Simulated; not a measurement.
# Mg/GaN/Mg: the effect of an inserted layer, part 5 of 6

Aim: how does a layer inserted at one face change the conductance of Mg/GaN/Mg? Both electrodes are Mg hcp(0001); the barrier is GaN wurtzite(0001) (whole bilayers). In the first transport cell, after relaxation, the nearest pair of electrode and barrier is Mg–N at 2.45 Å, at a slant, at the lower face and Mg–Ga at 2.99 Å, at a slant, at the upper one. Added layers are forced onto the same net, whatever their own spacing. All share a net of side 3.22 Å, which strains the lower electrode by +0.9 % and the barrier by +0.0 %, against typed lattice constants near PBE's. The first steps treat the bulk electrodes alone.

PBE DFT, plane waves, PAW files (the session's first sound run).

So far, transmission at the Fermi level (a spin, zone mean): step 4 (transmission over a wide range of energy, inserted clean, atomic planes in the …) 0.0192; step 5 (conductance, inserted clean, atomic planes in the barrier 8) 0.0192. Also channels of the lower lead: step 4 0.882; step 5 0.901.

**7. T(E) of the junction, inserted 1 monolayer of Pd at the left face, gap between the electrodes 14.65 Å**

This step: PBE DFT, plane waves, PAW files; ballistic transmission by layer matching between semi-infinite leads.

System of this step: Mg/1 monolayer of Pd/GaN/Mg. The cell holds 31 atoms: 22 Mg, 1 Pd, 4 N and 4 Ga. Cell: a = 3.220 Å, b = 3.220 Å, c = 80.315 Å, α = 90.0°, β = 90.0°, γ = 120.0°. Regions: left electrode, 11 atoms (11 Mg); barrier, 9 atoms (1 Pd, 4 N and 4 Ga); right electrode, 11 atoms (11 Mg). Vacuum lies along c.

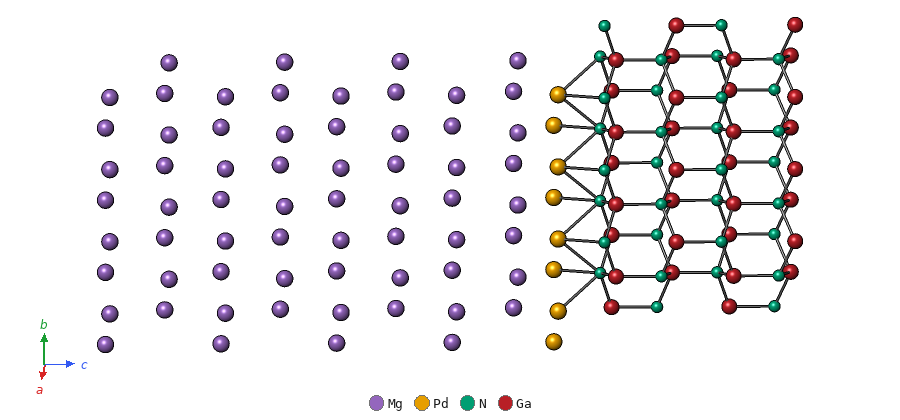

The cell of this step (magnesium purple, palladium orange, nitrogen teal, gallium red). Drawn is a stretch of 30 Å of the 66 Å that the atoms span along c, seen along the normal of the bc plane, with neighbouring cells across it. Bonds to atoms that aren't drawn are left out.

A wide window again for the changed junction, to set beside the clean one.

File input.yaml:

```yaml
crystal:
  lattice:
    - [3.22, 0.0, 0.0]
    - [-1.61, 2.7886018002, 0.0]
    - [0.0, 0.0, 80.3149107432]
  atoms:
    - { symbol: Mg, position: [0.0, 0.0, 0.0871569169] }
    - { symbol: Mg, position: [0.33333333, 0.66666667, 0.1192258926] }
    - { symbol: Mg, position: [0.0, 0.0, 0.1512948682] }
    - { symbol: Mg, position: [0.33333333, 0.66666667, 0.1833638439] }
    - { symbol: Mg, position: [0.0, 0.0, 0.2154328196] }
    - { symbol: Mg, position: [0.33333333, 0.66666667, 0.2475017952] }
    - { symbol: Mg, position: [0.0, 0.0, 0.2795707709] }
    - { symbol: Mg, position: [0.33333333, 0.66666667, 0.3116397466] }
    - { symbol: Mg, position: [0.0, 0.0, 0.3437087223] }
    - { symbol: Mg, position: [0.33333333, 0.66666667, 0.3757776979] }
    - { symbol: Mg, position: [0.0, 0.0, 0.4090088841] }
    - { symbol: Pd, position: [0.33333333, 0.66666667, 0.4321627222] }
    - { symbol: "N", position: [0.66666667, 0.33333333, 0.4562652781] }
    - { symbol: Ga, position: [0.0, 0.0, 0.4634091347] }
    - { symbol: "N", position: [0.0, 0.0, 0.488655094] }
    - { symbol: Ga, position: [0.66666667, 0.33333333, 0.4961211891] }
    - { symbol: "N", position: [0.66666667, 0.33333333, 0.5211953341] }
    - { symbol: Ga, position: [0.0, 0.0, 0.5286981216] }
    - { symbol: "N", position: [0.0, 0.0, 0.5537827234] }
    - { symbol: Ga, position: [0.66666667, 0.33333333, 0.5620400836] }
    - { symbol: Mg, position: [0.0, 0.0, 0.5914611398] }
    - { symbol: Mg, position: [0.33333333, 0.66666667, 0.6242223021] }
    - { symbol: Mg, position: [0.0, 0.0, 0.6562912777] }
    - { symbol: Mg, position: [0.33333333, 0.66666667, 0.6883602534] }
    - { symbol: Mg, position: [0.0, 0.0, 0.7204292291] }
    - { symbol: Mg, position: [0.33333333, 0.66666667, 0.7524982048] }
    - { symbol: Mg, position: [0.0, 0.0, 0.7845671804] }
    - { symbol: Mg, position: [0.33333333, 0.66666667, 0.8166361561] }
    - { symbol: Mg, position: [0.0, 0.0, 0.8487051318] }
    - { symbol: Mg, position: [0.33333333, 0.66666667, 0.8807741074] }
    - { symbol: Mg, position: [0.0, 0.0, 0.9128430831] }
kpoints:
  mp_grid: { grid: [12, 12, 1] }
scf:
  occupations: { method: fermi_dirac, width: 0.1 }
  max_iter: 150
hamiltonian:
  xc: pbe
output:
  transmission:
    kmesh: [12, 12]
    e_range: [-4, 2]
    de: 0.1
    leads: [[4, 6], [25, 27]]
  dos: { projected: true, e_range: [-6, 5], de: 0.05 }
  write_potential: true
  write_density: true
  volumetric_format: npy
  elf: true
```

Command:

```console
$ dft run input.yaml --threads 4 --pin off --max-ram 10240MiB --backend cpu --events-out ev --progress --plain --runs-dir out
```

Numbers of over 12 decimals in the logs are rounded to 6 here.

What it wrote:

```text
[...]
Crystal: 31 atoms, lattice volume = 721.172 Å³
Basis set: ecut = 420 eV, 14357 PW (Γ)
Bands: 186, of which v1, the nominal top of the filled ones, is band 155 counted from 1 (154 counted from 0)
Symmetry: 6 space group operations
[...]
k-points: 19 of 144 (time reversal used)
[...]
SCF iter   1: F=—  HF=-65966.362239 eV  |F-HF|=—  |Δ(HF+E_count)|=         —  Δρ=3.12e-3  dr2=1.58e1  ethr=1.77e-3  ⟨swp⟩=8.2  Hψ=13849  notcnv=0  defer=117
[...]
SCF iter   9: F=-65966.300997 eV  HF=-65966.300997 eV  |F-HF|=3.01e-8  |Δ(HF+E_count)|=   9.98e-9  Δρ=1.25e-6  dr2=3.64e-8  ethr=3.23e-11  ⟨swp⟩=14.1  Hψ=14160  notcnv=0
SCF 1 converged in 9 iterations: F = -65966.300997 eV  dr2 = 3.64e-8
[...]
transmission: 136 of 1330 steps passed
transmission: 268 of 1330 steps passed
[...]
transmission: 1330 of 1330 steps passed
[...]
SCF converged after 9 iterations
Free energy (F): -65966.300997 eV
[...]
Internal energy: -65965.932373 eV  (E = F + TS)
E sigma→0 (E₀):  -65966.116685 eV
Entropy (-TS):   -0.368624 eV (-11.891 meV/atom)
Fermi energy:    5.122803 eV
[...]
--- Band table (eV; the first three rows and the last of 19) ---
  k-point 0: bands = [... 151 lower, 3.7942, 4.0395, 4.0395, 4.1375, 4.6512, 4.6512, 4.8376, 4.9632, ... 27 higher]
  k-point 1: bands = [... 151 lower, 3.7638, 3.9609, 3.9910, 4.0792, 4.4816, 4.6039, 4.9993, 5.0837, ... 27 higher]
  k-point 2: bands = [... 151 lower, 3.7590, 3.8498, 4.1985, 4.3211, 4.4887, 4.6797, 5.3456, 5.4447, ... 27 higher]
  k-point 18: bands = [... 151 lower, 4.9837, 5.0181, 5.0566, 5.0700, 5.1184, 5.1916, 5.2177, 5.2334, ... 27 higher]
--- Transmission ---
  basis      : 85 plane waves across, 70 finite elements along
  points     : 19, standing for a mesh of 12 x 12
[...]
channels       : 8.819444e-1 a spin
[...]
slowest decay  : 0.0173 /Å at (0.2500, 0.0000)
[...]
channels       : 8.819444e-1 a spin
[...]
slowest decay  : 0.0169 /Å at (0.2500, 0.0000)
  junction   : crystal 0 to crystal 1, 20.47 to 58.45 Å
    transmission   : 6.545836e-3 a spin
[...]
```

Elapsed: 3.7 min, on 4 threads of Arm Neoverse V1, shared host; peak memory 4.4 GiB; 15 min of CPU time.

This step gave:

```yaml
free_energy: -65966.3010 eV
fermi_energy: 5.123 eV
transmission_at_the_fermi_level_a_spin_zone_mean: 0.006546
channels_of_the_lower_lead: 0.8819
channels_of_the_upper_lead: 0.8819
potential_step_in_the_lower_lead: 26.6 meV
potential_step_in_the_upper_lead: 23.3 meV
```

One spin. The transmission, zone mean by energy, zero at the Fermi level:

```
energy (eV)  transmission, zone mean
    -4.0000                    0.375
    -3.8000                    0.321
    -3.5000                    0.223
    -3.3000                    0.217
    -3.2000                    0.271
    -3.0000                    0.329
    -2.8000                    0.268
    -2.7000                    0.339
    -2.5000                    0.302
    -2.3000                    0.160
    -2.1000                    0.198
    -2.0000                   0.0670
    -1.8000                    0.152
    -1.5000                   0.0883
    -1.3000                   0.0920
    -1.0000                   0.0179
    -0.8000                   0.0357
    -0.5000                   0.0457
    -0.3000                   0.0129
     0.0000                  0.00655
     0.2000                  0.00498
     0.5000                  0.00393
     0.7000                  0.00437
     1.0000                  0.00578
     1.2000                   0.0103
     1.5000                   0.0129
     1.7000                   0.0195
     2.0000                   0.0359
```

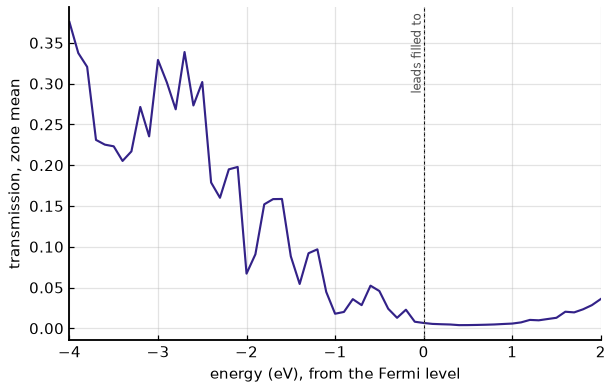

Transmission, zone mean, plotted against energy.

One spin. Table of open channels, zone mean by energy, zero at the Fermi level:

```
energy (eV)  lower lead  upper lead
    -4.0000       0.590       0.590
    -3.8000       0.590       0.590
    -3.5000       0.632       0.632
    -3.3000       0.674       0.674
    -3.0000       0.757       0.757
    -2.8000       0.757       0.757
    -2.5000       0.840       0.840
    -2.3000       0.840       0.840
    -2.0000       0.965       0.965
    -1.8000       0.965       0.965
    -1.5000        1.04        1.04
    -1.3000           1           1
    -1.0000       0.965       0.965
    -0.8000       0.840       0.840
    -0.5000       0.924       0.924
    -0.3000       0.840       0.840
     0.0000       0.882       0.882
     0.2000       0.896       0.896
     0.5000        1.23        1.23
     0.7000        1.27        1.27
     1.0000        1.31        1.31
     1.2000        1.23        1.23
     1.5000        1.26        1.26
     1.7000        1.34        1.34
     2.0000        1.34        1.34
```

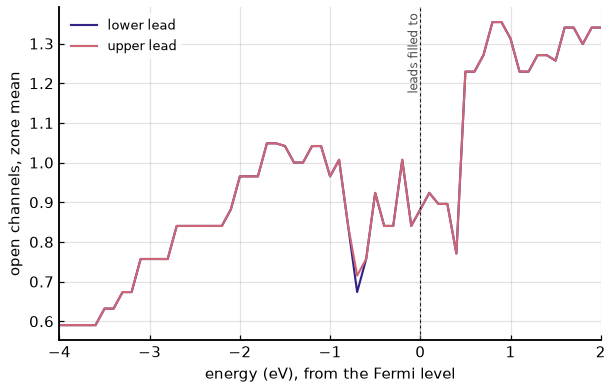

Open channels, zone mean against energy.

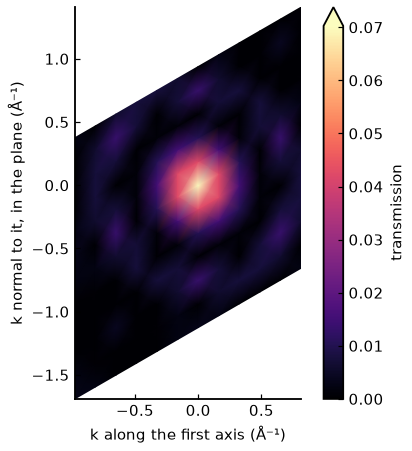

Transmission over k1 and k2. At 0.0000 eV from the Fermi level.

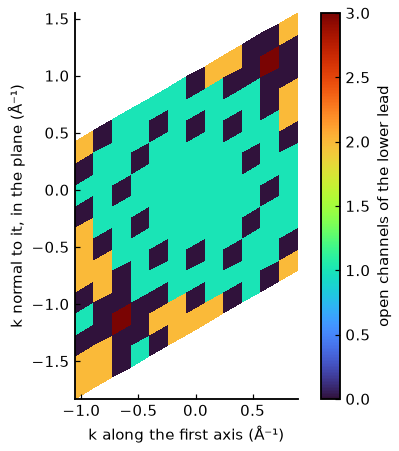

Open channels of the lower lead over k1 and k2. At 0.0000 eV from the Fermi level.

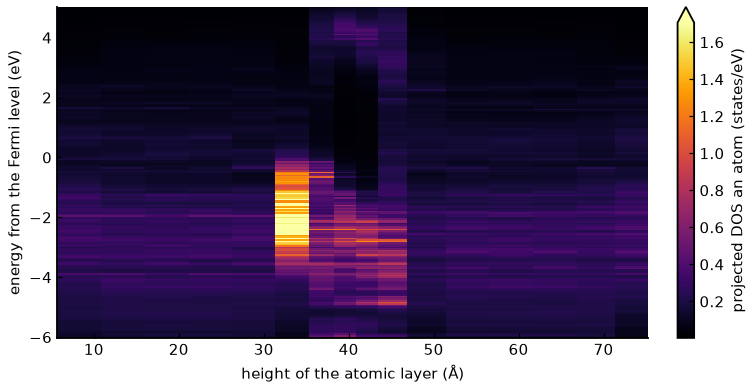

Projected DOS an atom over height of the atomic layer and energy from the Fermi level. Layers: Mg Mg Mg Mg Mg Mg Mg Mg Mg Mg Mg Pd N Ga N Ga N Ga N Ga Mg Mg Mg Mg Mg Mg Mg Mg Mg Mg Mg; projections on atoms miss part of the total, and the computed bands can run out at the top of the range; a column is the mean of 2 neighbouring layers, the last of those left over.

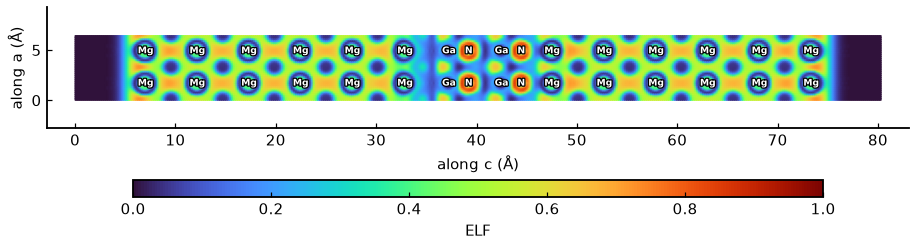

ELF in the ca plane at fractional y = 1.000, with atoms of Mg and Ga and N within 0.2 Å of it. It is the smooth field of the valence electrons, not physical close to the nuclei. The map starts off the cell's origin, so that atoms lie inside it.

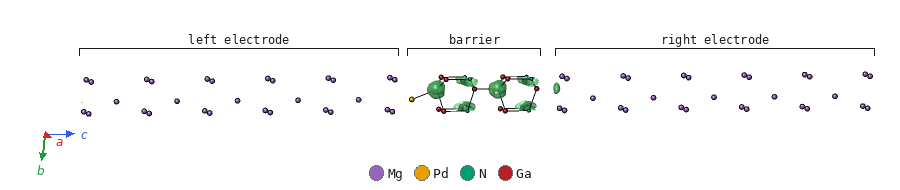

Surface of ELF = 0.78.

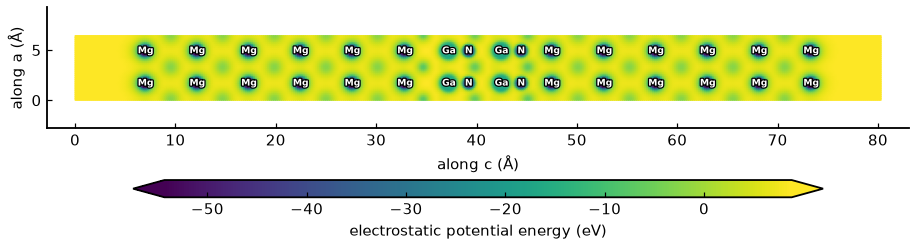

Electrostatic potential energy in the ca plane at fractional y = 1.000, with atoms of Mg and Ga and N within 0.2 Å of it. With pseudopotentials it is smooth inside the atoms' cores, unlike the true potential. The map starts off the cell's origin, so that atoms lie inside it.

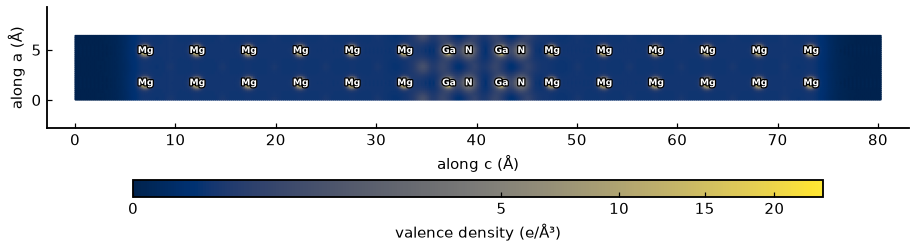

Valence density in the ca plane at fractional y = 1.000, with atoms of Mg and Ga and N within 0.2 Å of it. It is the smooth field of the valence electrons, not physical close to the nuclei. The map starts off the cell's origin, so that atoms lie inside it. The colour scale is stretched toward low values.

At the Fermi level the transmission is 0.0065, as a zone mean for one spin on this coarse mesh. In the worse lead the potential repeats within 27 meV, which the program flags as too much for a lead, so G carries that doubt.

**8. Conductance on a fine mesh, inserted 1 monolayer of Pd at the left face, gap between the electrodes 14.65 Å**

The conductance of the changed junction, on the mesh and energies of the first conductance run.

Changes to input.yaml since step 7:

```diff
@@ -46,10 +46,5 @@
   transmission:
-    kmesh: [12, 12]
-    e_range: [-4, 2]
-    de: 0.1
+    kmesh: [30, 30]
+    e_range: [-0.26, 0.27]
+    de: 0.0375
     leads: [[4, 6], [25, 27]]
-  dos: { projected: true, e_range: [-6, 5], de: 0.05 }
-  write_potential: true
-  write_density: true
-  volumetric_format: npy
-  elf: true
```

What it wrote:

```text
[...]
Crystal: 31 atoms, lattice volume = 721.172 Å³
Basis set: ecut = 420 eV, 14357 PW (Γ)
Bands: 186, of which v1, the nominal top of the filled ones, is band 155 counted from 1 (154 counted from 0)
Symmetry: 6 space group operations
[...]
k-points: 19 of 144 (time reversal used)
[...]
SCF iter   1: F=—  HF=-65966.362239 eV  |F-HF|=—  |Δ(HF+E_count)|=         —  Δρ=3.12e-3  dr2=1.58e1  ethr=1.77e-3  ⟨swp⟩=8.2  Hψ=13849  notcnv=0  defer=117
[...]
SCF iter   9: F=-65966.300997 eV  HF=-65966.300997 eV  |F-HF|=3.01e-8  |Δ(HF+E_count)|=   9.98e-9  Δρ=1.25e-6  dr2=3.64e-8  ethr=3.23e-11  ⟨swp⟩=14.1  Hψ=14160  notcnv=0
SCF 1 converged in 9 iterations: F = -65966.300997 eV  dr2 = 3.64e-8
[...]
transmission: 617 of 6097 steps passed
transmission: 1220 of 6097 steps passed
[...]
transmission: 6097 of 6097 steps passed
SCF converged after 9 iterations
Free energy (F): -65966.300997 eV
[...]
Internal energy: -65965.932373 eV  (E = F + TS)
E sigma→0 (E₀):  -65966.116685 eV
Entropy (-TS):   -0.368624 eV (-11.891 meV/atom)
Fermi energy:    5.122803 eV
[...]
--- Band table (eV; the first three rows and the last of 19) ---
  k-point 0: bands = [... 151 lower, 3.7942, 4.0395, 4.0395, 4.1375, 4.6512, 4.6512, 4.8376, 4.9632, ... 27 higher]
  k-point 1: bands = [... 151 lower, 3.7638, 3.9609, 3.9910, 4.0792, 4.4816, 4.6039, 4.9993, 5.0837, ... 27 higher]
  k-point 2: bands = [... 151 lower, 3.7590, 3.8498, 4.1985, 4.3211, 4.4887, 4.6797, 5.3456, 5.4447, ... 27 higher]
  k-point 18: bands = [... 151 lower, 4.9837, 5.0181, 5.0566, 5.0700, 5.1184, 5.1916, 5.2177, 5.2334, ... 27 higher]
--- Transmission ---
  basis      : 85 plane waves across, 67 finite elements along
  points     : 91, standing for a mesh of 30 x 30
[...]
filled         : 34.3 meV under the level at which it is neutral
    channels       : 9.011111e-1 a spin
[...]
slowest decay  : 0.0124 /Å at (0.2333, 0.1000)
[...]
filled         : 33.6 meV under the level at which it is neutral
    channels       : 9.011111e-1 a spin
[...]
slowest decay  : 0.0122 /Å at (0.2333, 0.1000)
  junction   : crystal 0 to crystal 1, 20.47 to 58.45 Å
    transmission   : 6.472937e-3 a spin
[...]
resistance     : 1.7407e-1 Ω µm² beyond half of each lead's own
```

Wall time 5.6 min (4 threads); peak memory 3.8 GiB; 18 min of CPU time.

This step gave:

| Property | Result |
| --- | --- |
| transmission at the Fermi level (a spin, zone mean) | 0.006473 |
| channels of the lower lead | 0.9011 |
| channels of the upper lead | 0.9011 |
| junction conductance | 5.70e12 S/m² |
| error estimates by source, in the log's order | 0.1, 5.7, 4.9, 12.1, 6.1 % |
| resistance-area product beyond the leads | 0.1741 Ω um² |

One spin. Transmission, zone mean against energy, zero at the Fermi level:

```
energy (eV)  transmission, zone mean
     -0.260                   0.0120
     -0.223                   0.0142
     -0.185                   0.0163
     -0.147                   0.0148
     -0.110                  0.00890
     -0.072                  0.00743
     -0.035                  0.00694
      0.003                  0.00647
      0.040                  0.00610
      0.077                  0.00571
      0.115                  0.00548
      0.152                  0.00527
      0.190                  0.00504
      0.228                  0.00469
      0.265                  0.00450
```

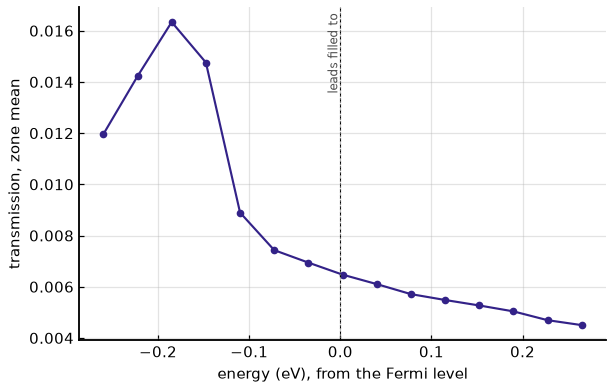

Transmission, zone mean against energy.

One spin. Open channels, zone mean against energy, zero at the Fermi level:

```
energy (eV)  lower lead  upper lead
     -0.260       0.854       0.854
     -0.223       0.868       0.868
     -0.185       0.888       0.888
     -0.147       0.848       0.848
     -0.110       0.848       0.848
     -0.072       0.828       0.828
     -0.035       0.881       0.881
      0.003       0.901       0.901
      0.040       0.888       0.888
      0.077       0.901       0.901
      0.115       0.914       0.928
      0.152       0.968       0.968
      0.190        1.02        1.02
      0.228       0.983       0.983
      0.265       0.943       0.943
```

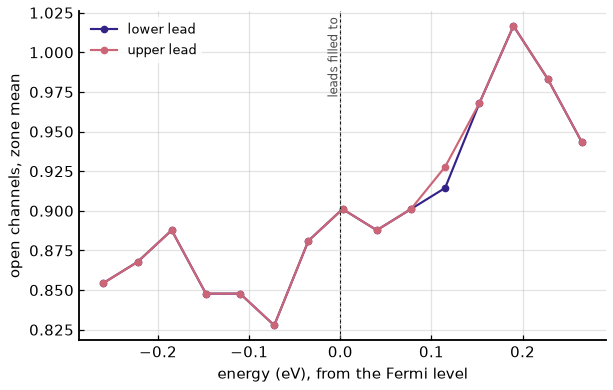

Open channels, zone mean, plotted against energy.

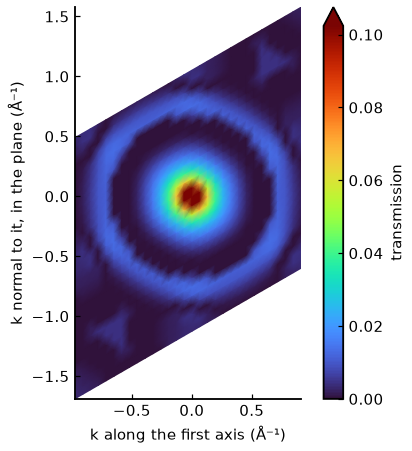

Transmission over k1 and k2. At 0.0025 eV from the Fermi level.

G = 5.7e12 S/m² (1/G = 0.175 Ω µm²), 0.35 times the clean junction. The largest error estimate is 12 %, from the leads' potential steps. In the worse lead the potential repeats within 27 meV, which the program flags as too much for a lead, so G carries that doubt.

[end of part 5 of 6]

[Logs are printed without paths, hosts, clocks, repeated set-up lines and the standing remarks that a program may print on its own settings, such as how far it seeks lower states.]

[Hosts, paths, dates, database ids (printed as entryN), source tags and the programs' standing remarks are cut or masked in the printed files.]
